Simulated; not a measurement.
## NaCl (001) on SrIrO3(001): work function and capacitance

Aim: how a film of NaCl (001) changes the work function of SrIrO3(001), and how thick it looks to a field.

Calculated with an electronic-structure code; plane-wave DFT, PBE, built-in PAW.

## (1) The starting structure

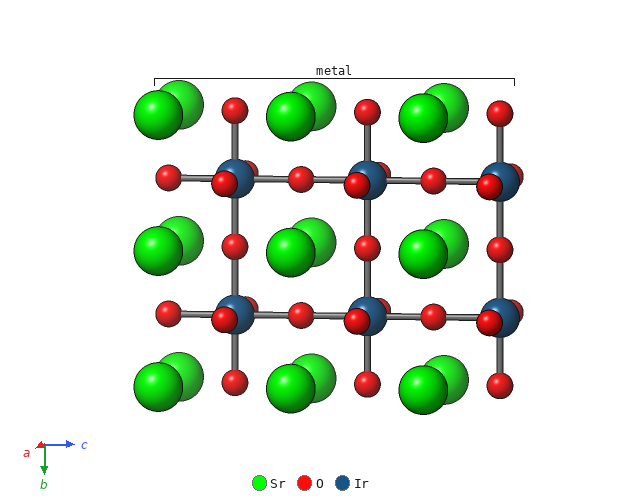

Start, viewed from the side, with the c axis across the page; strontium green, oxygen red, iridium blue. 1×2×1 cells are drawn. Some periodic images of atoms are drawn too.

The cell holds 15 atoms: 3 Sr, 9 O and 3 Ir. Its edges and angles: a = 3.988 Å, b = 3.988 Å, c = 27.799 Å, α = 90.0°, β = 90.0°, γ = 90.0°. Vacuum lies along c.

## (2) The bare metal

The metal alone, strained to the film's lattice, gives the work function from which the change is counted. The dipole correction removes the false field that a one-sided slab makes across the periodic vacuum, so each face gets a flat vacuum level of its own.

input.yaml

```yaml
crystal:
  lattice:
    - [3.98808225, 0.0, 0.0]
    - [0.0, 3.98808225, 0.0]
    - [0.0, 0.0, 27.7994904841]
  atoms:
    - { symbol: Sr, position: [0.0, 0.0, 0.3237469408] }
    - { symbol: O, position: [0.5, 0.5, 0.3237469408] }
    - { symbol: Ir, position: [0.5, 0.5, 0.3942481645] }
    - { symbol: O, position: [0.0, 0.5, 0.3942481645] }
    - { symbol: O, position: [0.5, 0.0, 0.3942481645] }
    - { symbol: Sr, position: [0.0, 0.0, 0.4647493882] }
    - { symbol: O, position: [0.5, 0.5, 0.4647493882] }
    - { symbol: Ir, position: [0.5, 0.5, 0.5352506118] }
    - { symbol: O, position: [0.0, 0.5, 0.5352506118] }
    - { symbol: O, position: [0.5, 0.0, 0.5352506118] }
    - { symbol: Sr, position: [0.0, 0.0, 0.6057518355] }
    - { symbol: O, position: [0.5, 0.5, 0.6057518355] }
    - { symbol: Ir, position: [0.5, 0.5, 0.6762530592] }
    - { symbol: O, position: [0.0, 0.5, 0.6762530592] }
    - { symbol: O, position: [0.5, 0.0, 0.6762530592] }
kpoints:
  mp_grid: { grid: [8, 8, 1] }
hamiltonian:
  xc: pbe
scf:
  occupations: { method: fermi_dirac, width: 0.1 }
  convergence: { dr2_threshold: 1.0e-09 }
efield:
  axis: 3
  dipole_correction: true
  ramp_position: 0.97
  ramp_width: 0.06
relax:
  f_tol: 0.01
  max_steps: 90
  constraints: [{ sites: [0, 1, 2, 3, 4] }]
output:
  write_potential: true
  write_density: true
  volumetric_format: npy
```

Started as:

```console
dft run input.yaml --threads 4 --pin off --max-ram 12288MiB --backend cpu --events-out ev --progress --plain --runs-dir out
```

Numbers of over 12 decimals in the logs are rounded to 6 here.

The program printed:

```text
Engine: dft, aarch64-unknown-linux-gnu
Pseudopotentials: kind: paw
Pseudopotential: Sr, paw, valence charge 10, recommended cutoff 420 eV (normal), Sr.paw
Pseudopotential: O, paw, valence charge 6, recommended cutoff 420 eV (normal), O.paw
Pseudopotential: Ir, paw, valence charge 17, recommended cutoff 420 eV (normal), Ir.paw
Functional definition: PBE
  parameter kappa = 0.804
  parameter beta = 0.066725
  exchange = pbe_x(kappa = kappa, mu = beta*pi^2/3)
  correlation = pbe_c(beta = beta)
Crystal: 15 atoms, lattice volume = 442.145 Å³
Basis set: ecut = 420 eV, 8637 PW (Γ), exchange–correlation on 54×54×384 points (8 copies of the dense FFT grid, shifted against one another)
Bands: 83, of which v1, the nominal top of the filled ones, is band 68 counted from 1 (67 counted from 0)
Symmetry: 8 space group operations
Space group: P4mm (ITA 99), of the structure as read, at distance tolerance 7.6e-5 Å
k-points: 15 of 64
Non-local potential: Sr, projectors of the file, l = 0: 3, l = 1: 2, l = 2: 2
Non-local potential: O, projectors of the file, l = 0: 2, l = 1: 2, l = 2: 1
Non-local potential: Ir, projectors of the file, l = 0: 3, l = 1: 2, l = 2: 2, l = 3: 1
PAW form: soft (Blöchl's): semilocal exchange-correlation on the pseudo side does not see the compensation charge
PAW one-centre angular grid: Sr, 110 points (default); XC on 64 Gauss nodes
PAW one-centre angular grid: O, 110 points (default); XC on 64 Gauss nodes
PAW one-centre angular grid: Ir, 590 points (default); XC on 64 Gauss nodes
Initial density: superposition of atomic densities (neutral atoms: chi_scale 0, normalization atom), corrected by the library's trained network
Initial wavefunctions: pseudopotential atomic-orbital guess
Functional: x = pbe(κ = 0.804, μ = 0.219515), c = pbe(β = 0.066725)
SCF iter   1: F=—  HF=-51543.417116 eV  |F-HF|=—  |Δ(HF+E_count)|=         —  Δρ=1.31e-2  dr2=4.34e0  ethr=1.77e-3  p=-0.275 e·Å  D=-1.13e-1 V/Å  ΔV_dip=3.13 eV  dr2_dipole=2.34e-3  V_vac-E_F(+/−)=5.02/1.89 eV  ⟨swp⟩=10.2  Hψ=6740  notcnv=0  defer=36
efield: sawtooth ramp at fractional position 0.9700 (set: `efield.ramp_position`, or a place that a band, a saddle search or an elastic batch's reference lends), width 0.0600; the density the first Hamiltonian is built on has a dipole p = -0.275 e·Å; the dipole correction subtracts the counter field D = -1.13e-1 V/Å, which shifts the + side's vacuum level by +3.13 eV against the − side's; the planar-averaged density in the ramp window peaks in size at 1.5e-5 e/Å³
preconditioner: auto → LDOS  [metal: Δε(μ)=0.056 eV  Ē_g=12.006 eV  σ=0.100 eV  W_gap=0.14  n_scr=82 (ndim 8)  ℏωp=18.1 eV  f_vac=0.540  D(μ)=13.00/eV (n_scr^D=100)  β→1.0]
SCF iter   2: F=—  HF=-51543.332689 eV  |F-HF|=—  |Δ(HF+E_count)|=   8.44e-2  Δρ=4.34e-3  dr2=6.88e-2  ethr=1.77e-3  p=-0.325 e·Å  D=-1.33e-1 V/Å  ΔV_dip=3.70 eV  dr2_dipole=1.70e-3  V_vac-E_F(+/−)=5.18/1.48 eV  ⟨swp⟩=2.2  Hψ=1539  notcnv=0  defer=61
SCF iter   3: F=—  HF=-51543.333943 eV  |F-HF|=—  |Δ(HF+E_count)|=   1.25e-3  Δρ=3.47e-3  dr2=1.20e-1  ethr=5.10e-5  p=-0.313 e·Å  D=-1.28e-1 V/Å  ΔV_dip=3.56 eV  dr2_dipole=8.05e-3  V_vac-E_F(+/−)=5.12/1.56 eV  ⟨swp⟩=2.0  Hψ=2305  notcnv=0  defer=66
SCF iter   4: F=—  HF=-51543.327410 eV  |F-HF|=—  |Δ(HF+E_count)|=   6.53e-3  Δρ=9.44e-4  dr2=5.80e-3  ethr=5.10e-5  p=-0.317 e·Å  D=-1.30e-1 V/Å  ΔV_dip=3.61 eV  dr2_dipole=2.22e-4  V_vac-E_F(+/−)=5.15/1.55 eV  ⟨swp⟩=2.0  Hψ=1342  notcnv=0  defer=66
SCF iter   5: F=—  HF=-51543.326925 eV  |F-HF|=—  |Δ(HF+E_count)|=   4.85e-4  Δρ=5.02e-4  dr2=1.57e-3  ethr=4.30e-6  p=-0.316 e·Å  D=-1.29e-1 V/Å  ΔV_dip=3.59 eV  dr2_dipole=3.22e-5  V_vac-E_F(+/−)=5.14/1.54 eV  ⟨swp⟩=2.0  Hψ=2072  notcnv=0  defer=65
SCF iter   6: F=—  HF=-51543.326749 eV  |F-HF|=—  |Δ(HF+E_count)|=   1.76e-4  Δρ=1.88e-4  dr2=2.21e-4  ethr=1.16e-6  p=-0.316 e·Å  D=-1.29e-1 V/Å  ΔV_dip=3.59 eV  dr2_dipole=3.64e-6  V_vac-E_F(+/−)=5.14/1.55 eV  ⟨swp⟩=2.0  Hψ=1621  notcnv=0  defer=65
SCF iter   7: F=—  HF=-51543.326784 eV  |F-HF|=—  |Δ(HF+E_count)|=   3.58e-5  Δρ=8.57e-5  dr2=4.62e-5  ethr=1.64e-7  p=-0.315 e·Å  D=-1.29e-1 V/Å  ΔV_dip=3.59 eV  dr2_dipole=6.81e-8  V_vac-E_F(+/−)=5.14/1.55 eV  ⟨swp⟩=2.1  Hψ=1754  notcnv=0  defer=65
SCF iter   8: F=—  HF=-51543.328377 eV  |F-HF|=—  |Δ(HF+E_count)|=   1.59e-3  Δρ=5.39e-5  dr2=1.73e-5  ethr=3.42e-8  p=-0.315 e·Å  D=-1.29e-1 V/Å  ΔV_dip=3.59 eV  dr2_dipole=1.12e-6  V_vac-E_F(+/−)=5.14/1.55 eV  ⟨swp⟩=2.0  Hψ=1974  notcnv=0  defer=65
SCF iter   9: F=—  HF=-51543.328387 eV  |F-HF|=—  |Δ(HF+E_count)|=   1.00e-5  Δρ=2.55e-5  dr2=6.36e-6  ethr=1.28e-8  p=-0.315 e·Å  D=-1.29e-1 V/Å  ΔV_dip=3.59 eV  dr2_dipole=5.38e-7  V_vac-E_F(+/−)=5.14/1.55 eV  ⟨swp⟩=2.2  Hψ=1774  notcnv=0  defer=65
SCF iter  10: F=—  HF=-51543.329186 eV  |F-HF|=—  |Δ(HF+E_count)|=   7.99e-4  Δρ=1.08e-5  dr2=6.76e-7  ethr=4.71e-9  p=-0.315 e·Å  D=-1.29e-1 V/Å  ΔV_dip=3.59 eV  dr2_dipole=3.38e-8  V_vac-E_F(+/−)=5.14/1.55 eV  ⟨swp⟩=2.0  Hψ=1421  notcnv=0  defer=59
SCF iter  11: F=—  HF=-51543.329186 eV  |F-HF|=—  |Δ(HF+E_count)|=   8.00e-8  Δρ=3.57e-6  dr2=7.27e-8  ethr=5.01e-10  p=-0.315 e·Å  D=-1.29e-1 V/Å  ΔV_dip=3.59 eV  dr2_dipole=8.58e-11  V_vac-E_F(+/−)=5.14/1.55 eV  ⟨swp⟩=2.0  Hψ=1827  notcnv=0  defer=59
SCF iter  12: F=—  HF=-51543.329186 eV  |F-HF|=—  |Δ(HF+E_count)|=   5.52e-8  Δρ=1.52e-6  dr2=2.04e-8  ethr=5.39e-11  p=-0.315 e·Å  D=-1.29e-1 V/Å  ΔV_dip=3.59 eV  dr2_dipole=1.92e-9  V_vac-E_F(+/−)=5.14/1.55 eV  ⟨swp⟩=2.1  Hψ=1850  notcnv=0  defer=59
SCF iter  13: F=—  HF=-51543.329186 eV  |F-HF|=—  |Δ(HF+E_count)|=   9.42e-9  Δρ=9.40e-7  dr2=5.95e-9  ethr=1.51e-11  p=-0.315 e·Å  D=-1.29e-1 V/Å  ΔV_dip=3.59 eV  dr2_dipole=3.30e-10  V_vac-E_F(+/−)=5.14/1.55 eV  ⟨swp⟩=2.0  Hψ=1563  notcnv=0  defer=59
SCF iter  14: F=-51543.329186 eV  HF=-51543.329186 eV  |F-HF|=1.31e-10  |Δ(HF+E_count)|=  1.24e-10  Δρ=3.19e-7  dr2=9.53e-10  ethr=1.00e-12  p=-0.315 e·Å  D=-1.29e-1 V/Å  ΔV_dip=3.59 eV  dr2_dipole=9.97e-13  V_vac-E_F(+/−)=5.14/1.55 eV  ⟨swp⟩=7.4  Hψ=8496  notcnv=0
SCF 1 converged in 14 iterations: F = -51543.329186 eV  dr2 = 9.53e-10
  greatest PAW one-centre occupation: 1.000 electrons in one spin orbital (limit 2), on the Ir atom at site 2 (counted from 0), in its partial waves of l = 0
relax step   1: F+E_penalty+E_count = -51543.32918619 eV  Δ(F+E_penalty+E_count) = +0.000e0 eV  max|allowed force component| = 1.180e0 eV/Å  Δτ_max = 0.0000 Å  (14 SCF iters, accepted)
Initial density: handed on by an earlier stage of this run
Initial wavefunctions: those handed on with the density
[...]
efield: sawtooth ramp at fractional position 0.9700 (set: `efield.ramp_position`, or a place that a band, a saddle search or an elastic batch's reference lends), width 0.0600; the density the first Hamiltonian is built on has a dipole p = -0.387 e·Å; the dipole correction subtracts the counter field D = -1.59e-1 V/Å, which shifts the + side's vacuum level by +4.41 eV against the − side's; the planar-averaged density in the ramp window peaks in size at 6.0e-6 e/Å³
preconditioner: auto → LDOS  [metal: Δε(μ)=0.011 eV  Ē_g=11.602 eV  σ=0.100 eV  W_gap=0.03  n_scr=82 (ndim 8)  ℏωp=18.1 eV  f_vac=0.508  D(μ)=13.21/eV (n_scr^D=100)  β→1.0]
SCF iter   2: F=—  HF=-51544.111605 eV  |F-HF|=—  |Δ(HF+E_count)|=   3.88e-4  Δρ=2.84e-4  dr2=4.39e-4  ethr=8.26e-6  p=-0.388 e·Å  D=-1.59e-1 V/Å  ΔV_dip=4.42 eV  dr2_dipole=3.81e-6  V_vac-E_F(+/−)=5.88/1.46 eV  ⟨swp⟩=1.9  Hψ=1507  notcnv=0  defer=52
SCF iter   3: F=—  HF=-51544.111747 eV  |F-HF|=—  |Δ(HF+E_count)|=   1.42e-4  Δρ=1.53e-4  dr2=2.18e-4  ethr=3.25e-7  p=-0.386 e·Å  D=-1.58e-1 V/Å  ΔV_dip=4.39 eV  dr2_dipole=2.81e-5  V_vac-E_F(+/−)=5.86/1.47 eV  ⟨swp⟩=3.0  Hψ=2258  notcnv=0  defer=52
SCF iter   4: F=—  HF=-51544.111705 eV  |F-HF|=—  |Δ(HF+E_count)|=   4.20e-5  Δρ=6.54e-5  dr2=3.75e-5  ethr=1.61e-7  p=-0.387 e·Å  D=-1.59e-1 V/Å  ΔV_dip=4.41 eV  dr2_dipole=1.85e-8  V_vac-E_F(+/−)=5.87/1.46 eV  ⟨swp⟩=2.1  Hψ=2104  notcnv=0  defer=52
SCF iter   5: F=—  HF=-51544.113355 eV  |F-HF|=—  |Δ(HF+E_count)|=   1.65e-3  Δρ=3.67e-5  dr2=9.17e-6  ethr=2.78e-8  p=-0.387 e·Å  D=-1.59e-1 V/Å  ΔV_dip=4.41 eV  dr2_dipole=3.91e-9  V_vac-E_F(+/−)=5.87/1.46 eV  ⟨swp⟩=2.1  Hψ=2007  notcnv=0  defer=52
SCF iter   6: F=—  HF=-51544.114141 eV  |F-HF|=—  |Δ(HF+E_count)|=   7.87e-4  Δρ=1.84e-5  dr2=1.99e-6  ethr=6.79e-9  p=-0.388 e·Å  D=-1.59e-1 V/Å  ΔV_dip=4.41 eV  dr2_dipole=8.14e-8  V_vac-E_F(+/−)=5.87/1.46 eV  ⟨swp⟩=2.1  Hψ=1644  notcnv=0  defer=52
SCF iter   7: F=—  HF=-51544.114142 eV  |F-HF|=—  |Δ(HF+E_count)|=   3.43e-7  Δρ=8.88e-6  dr2=4.32e-7  ethr=1.47e-9  p=-0.388 e·Å  D=-1.59e-1 V/Å  ΔV_dip=4.41 eV  dr2_dipole=1.57e-10  V_vac-E_F(+/−)=5.87/1.46 eV  ⟨swp⟩=2.1  Hψ=1643  notcnv=0  defer=52
SCF iter   8: F=—  HF=-51544.114142 eV  |F-HF|=—  |Δ(HF+E_count)|=   5.87e-8  Δρ=4.59e-6  dr2=1.04e-7  ethr=3.20e-10  p=-0.388 e·Å  D=-1.59e-1 V/Å  ΔV_dip=4.41 eV  dr2_dipole=8.07e-11  V_vac-E_F(+/−)=5.87/1.46 eV  ⟨swp⟩=2.1  Hψ=1778  notcnv=0  defer=52
SCF iter   9: F=—  HF=-51544.114142 eV  |F-HF|=—  |Δ(HF+E_count)|=   1.24e-8  Δρ=1.75e-6  dr2=2.30e-8  ethr=7.67e-11  p=-0.388 e·Å  D=-1.59e-1 V/Å  ΔV_dip=4.41 eV  dr2_dipole=1.39e-9  V_vac-E_F(+/−)=5.87/1.46 eV  ⟨swp⟩=2.0  Hψ=2030  notcnv=0  defer=52
SCF iter  10: F=—  HF=-51544.114142 eV  |F-HF|=—  |Δ(HF+E_count)|=   1.53e-8  Δρ=5.70e-7  dr2=4.61e-9  ethr=1.71e-11  p=-0.388 e·Å  D=-1.59e-1 V/Å  ΔV_dip=4.41 eV  dr2_dipole=1.16e-9  V_vac-E_F(+/−)=5.87/1.46 eV  ⟨swp⟩=2.1  Hψ=1670  notcnv=0  defer=52
SCF iter  11: F=-51544.114142 eV  HF=-51544.114142 eV  |F-HF|=4.07e-10  |Δ(HF+E_count)|=  2.91e-10  Δρ=2.19e-7  dr2=4.86e-10  ethr=1.00e-12  p=-0.388 e·Å  D=-1.59e-1 V/Å  ΔV_dip=4.41 eV  dr2_dipole=6.56e-11  V_vac-E_F(+/−)=5.87/1.46 eV  ⟨swp⟩=8.9  Hψ=7946  notcnv=0
SCF 11 converged in 11 iterations: F = -51544.114142 eV  dr2 = 4.86e-10
relax step  11: F+E_penalty+E_count = -51544.11414166 eV  Δ(F+E_penalty+E_count) = -2.295e-4 eV  max|allowed force component| = 5.196e-3 eV/Å  Δτ_max = 0.0074 Å  (11 SCF iters, accepted)
NSCF: frozen V_eff on 15 k-points
the band table was solved once a step of the walk had ended and its energy, with any forces and stress, was formed, with the checks that follow a solve (6918 applications of the Hamiltonian). They found nothing against the state; the energy, forces and stress were not computed again (output.eigenvalues in the input reference)
WARN: The output density's exchange-correlation potential varies sharply where the density is thin. Do not read a vacuum level from v_tot or v_xc, or from such a field of the output density. On a cell that repeats whose density bears no net charge and no dipole along the vacuum's axis use v_es (v_loc + v_h of the components); under efield.dipole_correction with no amplitude use v_es + v_field, which holds any externa [...]
SCF converged after 11 iterations
Free energy (F): -51544.114142 eV
Harris-Foulkes:  -51544.114142 eV  (|F-HF|=4.07e-10)
Internal energy: -51543.685878 eV  (E = F + TS)
E sigma→0 (E₀):  -51543.900010 eV
Entropy (-TS):   -0.428264 eV (-28.551 meV/atom)
Fermi energy:    3.448739 eV
Dipole field:    D = -0.158597 V/Å  (p = -0.387525 e·Å, saw-weighted, corrected)
Work function:   Φ+ = 5.8707 eV   Φ− = 1.4616 eV
Levels:          The Fermi level and band energies are counted from a zero that moves with the ramp; work functions are not
--- Per-component energies (eV) ---
  E_band       = -2104.460246
  E_kinetic    = 4152.685807
  E_local      = -152113.846186  (includes V_loc(G=0)·N_el)
  E_nonlocal   = 1256.829207
  E_hartree    = 73969.257950
  E_xc         = -1976.650551
  E_vxc        = -2218.500394  (∫ρ·V_xc dr)
  E_paw        = -37172.503019  (= ΣΔE_a)
  E_vpaw       = -1132.789362  (= ΣTr[D̂ρ^β])
  E_aug_tail   = 0.022064  (compensation charges beyond the density's cutoff)
  E_efield     = 0.030730  (sawtooth field / dipole correction)
  E_vefield    = 12.619665  (∫n·V_field dr)
  E_ewald      = 60340.488120
  E_smearing   = -0.428264  (= −TS)
  E_closure    = -0.000000  (closes the sum)
  Σ components = -51544.114142   (vs F -51544.114142, Δ=0.00e0)
--- Forces (eV/Å), atoms counted from 1 ---
  atom   1  Sr     0.00000000     0.00000000     1.63613013
  atom   2  O      0.00000000     0.00000000    -1.90831274
  atom   3  Ir    -0.00000000     0.00000000     1.15063056
  atom   4  O      0.00000000     0.00000000    -0.43913390
  atom   5  O     -0.00000000     0.00000000    -0.43913390
  atom   6  Sr     0.00000000     0.00000000    -0.00402961
  atom   7  O     -0.00000000     0.00000000     0.00150277
  atom   8  Ir     0.00000000     0.00000000     0.00229755
  atom   9  O      0.00000000     0.00000000    -0.00091142
  atom  10  O      0.00000000     0.00000000    -0.00091142
  atom  11  Sr    -0.00000000     0.00000000     0.00118740
  atom  12  O     -0.00000000     0.00000000    -0.00187337
  atom  13  Ir    -0.00000000     0.00000000     0.00519618
  atom  14  O     -0.00000000     0.00000000    -0.00130280
  atom  15  O     -0.00000000     0.00000000    -0.00130280
  max |Σ_I F_I| component: 3.26e-5 eV/Å
--- Band table (eV; the first three rows and the last of 15) ---
  k-point 0: bands = [... 64 lower, 1.6085, 2.3479, 2.5224, 2.5224, 3.1411, 3.3065, 3.3065, 3.4006, ... 11 higher]
  k-point 1: bands = [... 64 lower, 1.9300, 2.3810, 2.4391, 2.4994, 3.1963, 3.2836, 3.6500, 3.7851, ... 11 higher]
  k-point 2: bands = [... 64 lower, 2.4868, 2.6005, 2.6655, 2.8301, 3.1745, 3.2335, 3.9662, 4.2608, ... 11 higher]
  k-point 14: bands = [... 64 lower, 3.8475, 3.8475, 3.9503, 3.9503, 4.0145, 4.2323, 6.1380, 6.7115, ... 11 higher]
--- Relaxed structure (11 steps of the walk, 11 accepted, 0 SCFs on fresh bases) ---
  F+E_penalty+E_count = -51544.11414166 eV   max|allowed force component| = 5.196e-3 eV/Å
  atoms:
    - { symbol: Sr, position: [0.0, 0.0, 0.3237469408] }
    - { symbol: O, position: [0.5, 0.5, 0.3237469408] }
    - { symbol: Ir, position: [0.5, 0.5, 0.394248] }
    - { symbol: O, position: [0.0, 0.5, 0.394248] }
    - { symbol: O, position: [0.5, 0.0, 0.394248] }
    - { symbol: Sr, position: [0, 0.0, 0.471506] }
    - { symbol: O, position: [0.5, 0.5, 0.466617] }
    - { symbol: Ir, position: [0.5, 0.5, 0.542243] }
    - { symbol: O, position: [0, 0.5, 0.536169] }
    - { symbol: O, position: [0.5, 0.0, 0.536169] }
    - { symbol: Sr, position: [0, 0.0, 0.636244] }
    - { symbol: O, position: [0.5, 0.5, 0.611676] }
    - { symbol: Ir, position: [0.5, 0.5, 0.709762] }
    - { symbol: O, position: [0, 0.5, 0.705820] }
    - { symbol: O, position: [0.5, 0.0, 0.705820] }
```

The job ended after 3.6 min (4 threads of Arm Neoverse V1, shared host; peak memory 1.2 GiB; 14 min of CPU time).

This run has no spin polarisation although its electron count is odd.

Relaxation path:

| step | energy less that of the first step (eV) | largest force component (eV/Å) |
| --- | --- | --- |
| 1 | 0.0000 | 1.1796 |
| 2 | -0.1450 | 1.1236 |
| 3 | -0.3095 | 1.0397 |
| 4 | -0.5216 | 0.8847 |
| 5 | -0.6790 | 0.2618 |
| 6 | -0.7299 | 0.6828 |
| 7 | -0.7708 | 0.1902 |
| 8 | -0.7776 | 0.1956 |
| 9 | -0.7827 | 0.0770 |
| 10 | -0.7847 | 0.0758 |
| 11 | -0.7850 | 0.0052 |

Forces are held to the 8 operations that the run works with; a distortion that breaks them can't arise in this run.

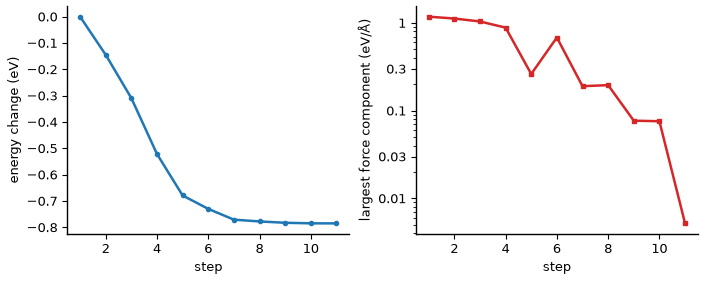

Energy and largest force along the relaxation.

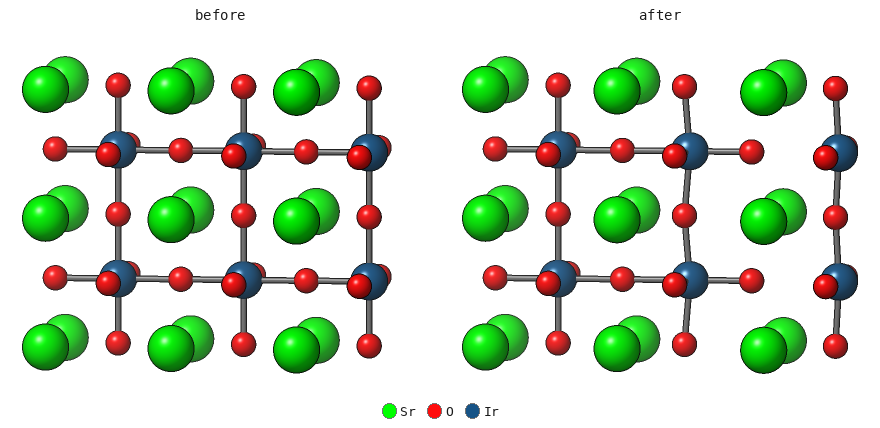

The structure before and after the relaxation, drawn at the same scale.

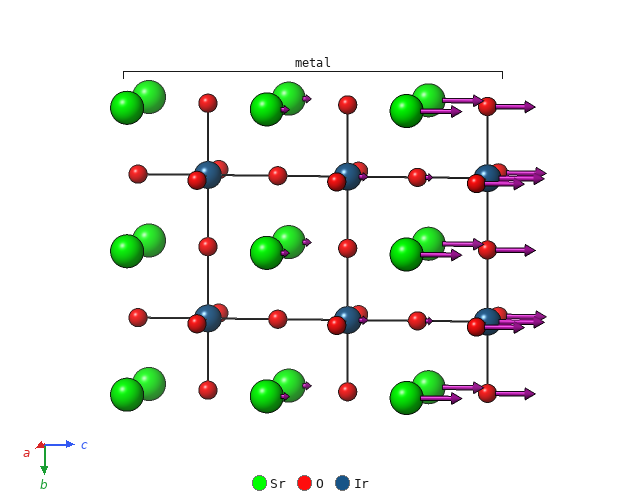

Displacements in the relaxation, exaggerated; the longest in the cell stands for 0.93 Å. 1×2×1 cells are drawn. Some periodic images of atoms are drawn too.

The atoms that moved most (Å):

| atom | dx | dy | dz | length |
| --- | --- | --- | --- | --- |
| Ir13 | 0.000 | 0.000 | 0.932 | 0.932 |
| Sr11 | 0.000 | 0.000 | 0.848 | 0.848 |
| O15 | 0.000 | 0.000 | 0.822 | 0.822 |
| O14 | 0.000 | 0.000 | 0.822 | 0.822 |
| Ir8 | 0.000 | 0.000 | 0.194 | 0.194 |
| Sr6 | 0.000 | 0.000 | 0.188 | 0.188 |
| O12 | 0.000 | 0.000 | 0.165 | 0.165 |
| O7 | 0.000 | 0.000 | 0.052 | 0.052 |

This step gave:

```
energy at zero smearing        : -51543.9000 eV
work function, upper face      : 5.871 eV
work function, lower face      : 1.462 eV
dipole along the normal        : -0.3875 e·Å
step between the vacuum levels : 4.409 eV
```

Running mean over 3.92 and then 2.82 Å of the planar mean; the ramp of the sawtooth is left out. Electron's electrostatic potential energy less the Fermi level against z:

| z (Å) | electron's electrostatic potential energy less the Fermi level (eV) |
| --- | --- |
| 4 | 1.44 |
| 6 | 0.564 |
| 8 | -3.70 |
| 10 | -7.50 |
| 12 | -7.73 |
| 14 | -7.23 |
| 16 | -6.20 |
| 18 | -6.28 |
| 20 | -3.17 |
| 22 | 3.27 |
| 24 | 5.83 |

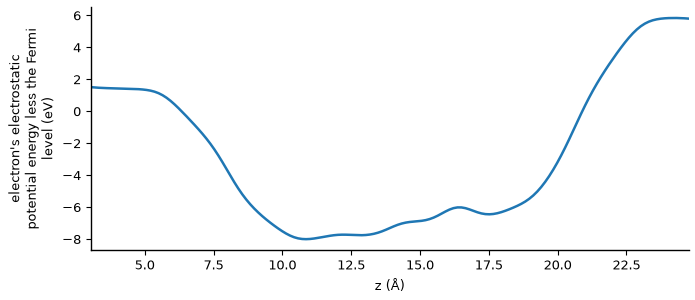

Electron's electrostatic potential energy less the Fermi level against z.

The relaxation took 11 steps and lowered the energy by 0.78 eV; the largest force on the free atoms ends at 0.0052 eV/Å.

The work function of the upper face is 5.87 eV.

(Part 1 of 5 ends here.)

[Logs are printed without paths, hosts, clocks, repeated set-up lines and the standing remarks that a program may print on its own settings, such as how far it seeks lower states.]

[Hosts, paths, dates, database ids (printed as entryN), source tags and the programs' standing remarks are cut or masked in the printed files.]

[Maps of the electrostatic potential energy from the program leave out the sawtooth potential of an applied field or a dipole correction, so their vacuum need not be flat; planar profiles and work functions include it.]
